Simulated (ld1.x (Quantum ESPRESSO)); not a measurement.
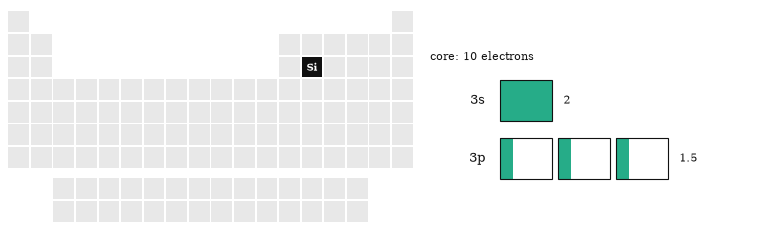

Left, the place of silicon in the periodic table; right, the valence shells of the reference configuration: a box for each of the 2l + 1 orbitals, shaded by the share of the shell that is filled, with the electron count at the right.

# Run report: Si, pseudopotential generation (part 1 of 2)

System: silicon (Si, Z = 14), core [Ne], reference valence 3s2 3p1.5 (an ion of charge +0.5), valence charge 4.
Method: PAW potential, LDA (PZ), non-relativistic, made with ld1.x (Quantum ESPRESSO) 7.5.

## Log
```
     Program LD1 v.7.5
     --------------------------- All-electron run ----------------------------

     Si

     atomic number is 14.00
     dft =PZ   lsd =0 sic =0 latt =0  beta=0.20 tr2=1.0E-14
     Exchange-correlation= PZ
                           (   1   1   0   0   0   0   0)
     mesh =1141 r(mesh) = 100.57892 a.u. xmin = -7.00 dx = 0.01250
     1 Ry =  13.60569312 eV

     n l     nl                  e(Ry)          e(Ha)          e(eV)
     1 0     1S 1( 2.00)      -130.7000       -65.3500     -1778.2646
     2 0     2S 1( 2.00)       -10.4747        -5.2374      -142.5158
     2 1     2P 1( 6.00)        -7.3550        -3.6775      -100.0704
     3 0     3S 1( 2.00)        -1.0839        -0.5420       -14.7479
     3 1     3P 1( 1.50)        -0.5714        -0.2857        -7.7746

     final scf error:  1.6E-15 reached in  19 iterations

     Etot =    -576.165667 Ry,    -288.082834 Ha,   -7839.133253 eV

     Ekin =     574.778133 Ry,     287.389067 Ha,    7820.254897 eV
     Encl =   -1371.226466 Ry,    -685.613233 Ha,  -18656.486498 eV
     Eh   =     259.156316 Ry,     129.578158 Ha,    3526.001311 eV
     Exc  =     -38.873651 Ry,     -19.436825 Ha,    -528.902963 eV

     normalization and overlap integrals

     s(1S/1S) =  1.000000  <r> =   0.1120  <r2> =    0.0169  r(max) =   0.0732
     s(2S/2S) =  1.000000  <r> =   0.5724  <r2> =    0.3918  r(max) =   0.4600
     s(2P/2P) =  1.000000  <r> =   0.5390  <r2> =    0.3670  r(max) =   0.3861
     s(3S/3S) =  1.000000  <r> =   2.1117  <r2> =    5.1774  r(max) =   1.7523
     s(3P/3P) =  1.000000  <r> =   2.5993  <r2> =    8.0056  r(max) =   2.0874

     ------------------------ End of All-electron run ------------------------

     --------------------- Generating PAW atomic setup --------------------

      Generating local potential from pseudized AE potential:
      Matching radius rcloc =   1.1500

      Local pseudo, rcloc= 1.146 Estimated cut-off energy=    18.07 Ry

      Computing core charge for nlcc:

       r > 1.16 : true rho core
      Core charge pseudized with two Bessel functions
      Integrated core pseudo-charge :   3.89
      Wfc-us  3S rcutus= 1.667  Estimated cut-off energy=    15.70 Ry
      Wfc-us  3S rcutus= 1.667  Estimated cut-off energy=    16.87 Ry
      Wfc-us  3P rcutus= 1.365  Estimated cut-off energy=    37.21 Ry
      Wfc-us  3P rcutus= 1.365  Estimated cut-off energy=    38.74 Ry
      Wfc-us  3D rcutus= 1.365  Estimated cut-off energy=    56.58 Ry
      Wfc-us  3D rcutus= 1.365  Estimated cut-off energy=    58.04 Ry

     Required augmentation: PSQ   radius:    1.650000

     Q pseudized with Bessel functions
     Expected ecutrho=     283.3915 due to l1=  2   l2=  2

     Estimated PAW energy =  -43.889744 Ryd

     The PAW screened D coefficients
     1.06647     1.02858     0.00000     0.00000     0.00000     0.00000
     1.02858     0.99237     0.00000     0.00000     0.00000     0.00000
     0.00000     0.00000     0.17593     0.33434     0.00000     0.00000
     0.00000     0.00000     0.33434     0.61920     0.00000     0.00000
     0.00000     0.00000     0.00000     0.00000    -0.07176    -0.07764
     0.00000     0.00000     0.00000     0.00000    -0.07764    -0.08160

     The PAW descreened D coefficients (US)
     0.95168     0.86636     0.00000     0.00000     0.00000     0.00000
     0.86636     0.78926     0.00000     0.00000     0.00000     0.00000
     0.00000     0.00000     0.55423     0.88933     0.00000     0.00000
     0.00000     0.00000     0.88933     1.42431     0.00000     0.00000
     0.00000     0.00000     0.00000     0.00000     0.03050     0.04240
     0.00000     0.00000     0.00000     0.00000     0.04240     0.05918

     ------------------- End of pseudopotential generation -------------------

     --------------------------- All-electron run ----------------------------

     Si

     atomic number is 14.00
     dft = SLA  PZ   NOGX NOGC   lsd =0 sic =0 latt =0  beta=0.20 tr2=1.0E-14
     Exchange-correlation=  SLA  PZ   NOGX NOGC
                           (   1   1   0   0   0   0   0)
     mesh =1141 r(mesh) = 100.57892 a.u. xmin = -7.00 dx = 0.01250
     1 Ry =  13.60569312 eV

     n l     nl                  e(Ry)          e(Ha)          e(eV)
     1 0     1S 1( 2.00)      -130.7000       -65.3500     -1778.2646
     2 0     2S 1( 2.00)       -10.4747        -5.2374      -142.5158
     2 1     2P 1( 6.00)        -7.3550        -3.6775      -100.0704
     3 0     3S 1( 2.00)        -1.0839        -0.5420       -14.7479
     3 1     3P 1( 1.50)        -0.5714        -0.2857        -7.7746

     final scf error:  1.6E-15 reached in  19 iterations

     Etot =    -576.165667 Ry,    -288.082834 Ha,   -7839.133253 eV

     Ekin =     574.778133 Ry,     287.389067 Ha,    7820.254897 eV
     Encl =   -1371.226466 Ry,    -685.613233 Ha,  -18656.486498 eV
     Eh   =     259.156316 Ry,     129.578158 Ha,    3526.001311 eV
     Exc  =     -38.873651 Ry,     -19.436825 Ha,    -528.902963 eV

     normalization and overlap integrals

     s(1S/1S) =  1.000000  <r> =   0.1120  <r2> =    0.0169  r(max) =   0.0732
     s(2S/2S) =  1.000000  <r> =   0.5724  <r2> =    0.3918  r(max) =   0.4600
     s(2P/2P) =  1.000000  <r> =   0.5390  <r2> =    0.3670  r(max) =   0.3861
     s(3S/3S) =  1.000000  <r> =   2.1117  <r2> =    5.1774  r(max) =   1.7523
     s(3P/3P) =  1.000000  <r> =   2.5993  <r2> =    8.0056  r(max) =   2.0874

     ------------------------ End of All-electron run ------------------------

     Computing logarithmic derivative in   1.80798
     Computing logarithmic derivative in   1.80798
     Computing the partial wave expansion
     R is outside the sphere for l=    0 j= 0.00
     R is outside the sphere for l=    0 j= 0.00
     R is outside the sphere for l=    1 j= 0.00
     R is outside the sphere for l=    1 j= 0.00
     R is outside the sphere for l=    2 j= 0.00
     R is outside the sphere for l=    2 j= 0.00

     ---------------------- Testing the pseudopotential ----------------------

     Si

     atomic number is 14.00   valence charge is  4.00
     dft = SLA  PZ   NOGX NOGC   lsd =0 sic =0 latt =0  beta=0.20 tr2=1.0E-14
     mesh =1141 r(mesh) = 100.57892 xmin = -7.00 dx = 0.01250

     n l     nl             e AE (Ry)        e PS (Ry)    De AE-PS (Ry)
     1 0     3S   1( 2.00)       -1.08395       -1.08395        0.00000
     2 1     3P   1( 1.50)       -0.57142       -0.57142        0.00000

     eps = 4.7E-16  iter =  1

     Etot =    -576.165667 Ry,    -288.082834 Ha,   -7839.133253 eV
     Etotps =   -43.889744 Ry,     -21.944872 Ha,    -597.150386 eV

     Ekin =      10.317106 Ry,       5.158553 Ha,     140.371376 eV
     Encl =     -20.121559 Ry,     -10.060780 Ha,    -273.767761 eV
     Ehrt =       4.788360 Ry,       2.394180 Ha,      65.148962 eV
     Ecxc =     -38.873651 Ry,     -19.436825 Ha,    -528.902963 eV
     (Ecc =      -6.030487 Ry,      -3.015243 Ha,     -82.048950 eV)

     ---------------------- End of pseudopotential test ----------------------
```

## Output of the test run (extracts)
```
     ---------------------- Testing the pseudopotential ----------------------

     Si

     atomic number is 14.00   valence charge is  4.00
     dft =SLA  PZ   NOGX NOGC   lsd =0 sic =0 latt =0  beta=0.20 tr2=1.0E-14
     mesh =1141 r(mesh) = 100.57892 xmin = -7.00 dx = 0.01250

     n l     nl             e AE (Ry)        e PS (Ry)    De AE-PS (Ry)
     1 0     3S   1( 2.00)       -1.08395       -1.08395       -0.00000
     2 1     3P   1( 1.50)       -0.57142       -0.57142        0.00000

     eps = 4.6E-16  iter =  1

     Etot =    -576.165667 Ry,    -288.082834 Ha,   -7839.133253 eV
     Etotps =   -43.889744 Ry,     -21.944872 Ha,    -597.150386 eV

     Ekin =      10.317106 Ry,       5.158553 Ha,     140.371376 eV
     Encl =     -20.121559 Ry,     -10.060780 Ha,    -273.767761 eV
     Ehrt =       4.788360 Ry,       2.394180 Ha,      65.148962 eV
     Ecxc =     -38.873651 Ry,     -19.436825 Ha,    -528.902963 eV
     (Ecc =      -6.030487 Ry,      -3.015243 Ha,     -82.048950 eV)

     ---------------------- End of pseudopotential test ----------------------

     ---------------------- Testing the pseudopotential ----------------------

     Si

     atomic number is 14.00   valence charge is  4.00
     dft =SLA  PZ   NOGX NOGC   lsd =0 sic =0 latt =0  beta=0.20 tr2=1.0E-14
     mesh =1141 r(mesh) = 100.57892 xmin = -7.00 dx = 0.01250

     n l     nl             e AE (Ry)        e PS (Ry)    De AE-PS (Ry)
     1 0     3S   1( 2.00)       -0.79663       -0.79656       -0.00007
     2 1     3P   1( 2.00)       -0.30705       -0.30702       -0.00003

     eps = 7.3E-17  iter =  6

     Etot =    -576.383950 Ry,    -288.191975 Ha,   -7842.103143 eV
     Etotps =   -44.108016 Ry,     -22.054008 Ha,    -600.120136 eV
     dEtot_ae =      -0.218283 Ry
     dEtot_ps =      -0.218273 Ry,   Delta E=      -0.000010 Ry

     Ekin =      10.591661 Ry,       5.295831 Ha,     144.106895 eV
     Encl =     -21.488866 Ry,     -10.744433 Ha,    -292.370912 eV
     Ehrt =       5.887460 Ry,       2.943730 Ha,      80.102980 eV
     Ecxc =     -39.098273 Ry,     -19.549136 Ha,    -531.959099 eV
     (Ecc =      -6.030487 Ry,      -3.015243 Ha,     -82.048950 eV)

     ---------------------- End of pseudopotential test ----------------------

     ---------------------- Testing the pseudopotential ----------------------

     Si

     atomic number is 14.00   valence charge is  4.00
     dft =SLA  PZ   NOGX NOGC   lsd =0 sic =0 latt =0  beta=0.20 tr2=1.0E-14
     mesh =1141 r(mesh) = 100.57892 xmin = -7.00 dx = 0.01250

     n l     nl             e AE (Ry)        e PS (Ry)    De AE-PS (Ry)
     1 0     3S   1( 2.00)       -1.40074       -1.40099        0.00025
     2 1     3P   1( 1.00)       -0.86468       -0.86485        0.00017

     eps = 2.4E-16  iter =  6

     Etot =    -575.807732 Ry,    -287.903866 Ha,   -7834.263299 eV
     Etotps =   -43.531773 Ry,     -21.765886 Ha,    -592.279943 eV
     dEtot_ae =       0.357935 Ry
     dEtot_ps =       0.357971 Ry,   Delta E=      -0.000036 Ry

     Ekin =       9.844626 Ry,       4.922313 Ha,     133.942959 eV
     Encl =     -18.481215 Ry,      -9.240607 Ha,    -251.449740 eV
     Ehrt =       3.719912 Ry,       1.859956 Ha,      50.611978 eV
     Ecxc =     -38.615096 Ry,     -19.307548 Ha,    -525.385140 eV
     (Ecc =      -6.030487 Ry,      -3.015243 Ha,     -82.048950 eV)

     ---------------------- End of pseudopotential test ----------------------

     ---------------------- Testing the pseudopotential ----------------------

     Si

     atomic number is 14.00   valence charge is  4.00
     dft =SLA  PZ   NOGX NOGC   lsd =0 sic =0 latt =0  beta=0.20 tr2=1.0E-14
     mesh =1141 r(mesh) = 100.57892 xmin = -7.00 dx = 0.01250

     n l     nl             e AE (Ry)        e PS (Ry)    De AE-PS (Ry)
     1 0     3S   1( 2.00)       -2.10243       -2.10428        0.00185
     2 1     3P   1( 0.00)       -1.51925       -1.52073        0.00148

     eps = 6.4E-15  iter =  6

     Etot =    -574.622459 Ry,    -287.311230 Ha,   -7818.136841 eV
     Etotps =   -42.345819 Ry,     -21.172910 Ha,    -576.144220 eV
     dEtot_ae =       1.543208 Ry
     dEtot_ps =       1.543925 Ry,   Delta E=      -0.000717 Ry

     Ekin =       8.218755 Ry,       4.109378 Ha,     111.821861 eV
     Encl =     -14.392611 Ry,      -7.196305 Ha,    -195.821443 eV
     Ehrt =       1.848521 Ry,       0.924260 Ha,      25.150408 eV
     Ecxc =     -38.020485 Ry,     -19.010242 Ha,    -517.295046 eV
     (Ecc =      -6.030487 Ry,      -3.015243 Ha,     -82.048950 eV)

     ---------------------- End of pseudopotential test ----------------------

     ---------------------- Testing the pseudopotential ----------------------

     Si

     atomic number is 14.00   valence charge is  4.00
     dft =SLA  PZ   NOGX NOGC   lsd =0 sic =0 latt =0  beta=0.20 tr2=1.0E-14
     mesh =1141 r(mesh) = 100.57892 xmin = -7.00 dx = 0.01250

     n l     nl             e AE (Ry)        e PS (Ry)    De AE-PS (Ry)
     1 0     3S   1( 1.00)       -1.45400       -1.45457        0.00057
     2 1     3P   1( 2.00)       -0.90978       -0.91015        0.00037

     eps = 6.8E-15  iter =  6

     Etot =    -575.267551 Ry,    -287.633776 Ha,   -7826.913769 eV
     Etotps =   -42.991453 Ry,     -21.495727 Ha,    -584.928517 eV
     dEtot_ae =       0.898116 Ry
     dEtot_ps =       0.898291 Ry,   Delta E=      -0.000175 Ry

     Ekin =       9.176800 Ry,       4.588400 Ha,     124.856728 eV
     Encl =     -17.216544 Ry,      -8.608272 Ha,    -234.243015 eV
     Ehrt =       3.560338 Ry,       1.780169 Ha,      48.440864 eV
     Ecxc =     -38.512047 Ry,     -19.256024 Ha,    -523.983095 eV
     (Ecc =      -6.030487 Ry,      -3.015243 Ha,     -82.048950 eV)

     ---------------------- End of pseudopotential test ----------------------

     ---------------------- Testing the pseudopotential ----------------------

     Si

     atomic number is 14.00   valence charge is  4.00
     dft =SLA  PZ   NOGX NOGC   lsd =0 sic =0 latt =0  beta=0.20 tr2=1.0E-14
     mesh =1141 r(mesh) = 100.57892 xmin = -7.00 dx = 0.01250

     n l     nl             e AE (Ry)        e PS (Ry)    De AE-PS (Ry)
     1 0     3S   1( 0.00)       -0.90028       -0.90057        0.00029
     2 1     3P   1( 4.00)       -0.38681       -0.38691        0.00010

     eps = 7.4E-15  iter =  8

     Etot =    -575.379842 Ry,    -287.689921 Ha,   -7828.441563 eV
     Etotps =   -43.103768 Ry,     -21.551884 Ha,    -586.456636 eV
     dEtot_ae =       0.785825 Ry
     dEtot_ps =       0.785976 Ry,   Delta E=      -0.000151 Ry

     Ekin =       9.336821 Ry,       4.668411 Ha,     127.033927 eV
     Encl =     -19.057362 Ry,      -9.528681 Ha,    -259.288621 eV
     Ehrt =       5.522940 Ry,       2.761470 Ha,      75.143423 eV
     Ecxc =     -38.906167 Ry,     -19.453083 Ha,    -529.345364 eV
     (Ecc =      -6.030487 Ry,      -3.015243 Ha,     -82.048950 eV)

     ---------------------- End of pseudopotential test ----------------------

     ---------------------- Testing the pseudopotential ----------------------

     Si

     atomic number is 14.00   valence charge is  4.00
     dft =SLA  PZ   NOGX NOGC   lsd =0 sic =0 latt =0  beta=0.20 tr2=1.0E-14
     mesh =1141 r(mesh) = 100.57892 xmin = -7.00 dx = 0.01250

     n l     nl             e AE (Ry)        e PS (Ry)    De AE-PS (Ry)
     1 0     3S   1( 2.00)       -0.64202       -0.64195       -0.00007
     2 1     3P   1( 2.30)       -0.16546       -0.16544       -0.00002

     eps = 5.3E-16  iter =  6

     Etot =    -576.454466 Ry,    -288.227233 Ha,   -7843.062559 eV
     Etotps =   -44.178523 Ry,     -22.089261 Ha,    -601.079425 eV
     dEtot_ae =      -0.288799 Ry
     dEtot_ps =      -0.288779 Ry,   Delta E=      -0.000020 Ry

     Ekin =      10.672522 Ry,       5.336261 Ha,     145.207062 eV
     Encl =     -22.172331 Ry,     -11.086165 Ha,    -301.669931 eV
     Ehrt =       6.534165 Ry,       3.267083 Ha,      88.901844 eV
     Ecxc =     -39.212879 Ry,     -19.606440 Ha,    -533.518400 eV
     (Ecc =      -6.030487 Ry,      -3.015243 Ha,     -82.048950 eV)

     ---------------------- End of pseudopotential test ----------------------
```

(Continued in part 2.) Outcome of the run: generated, with a ghost state.

The calculation behind this took 1 s of wall time on one thread (processor not recorded).
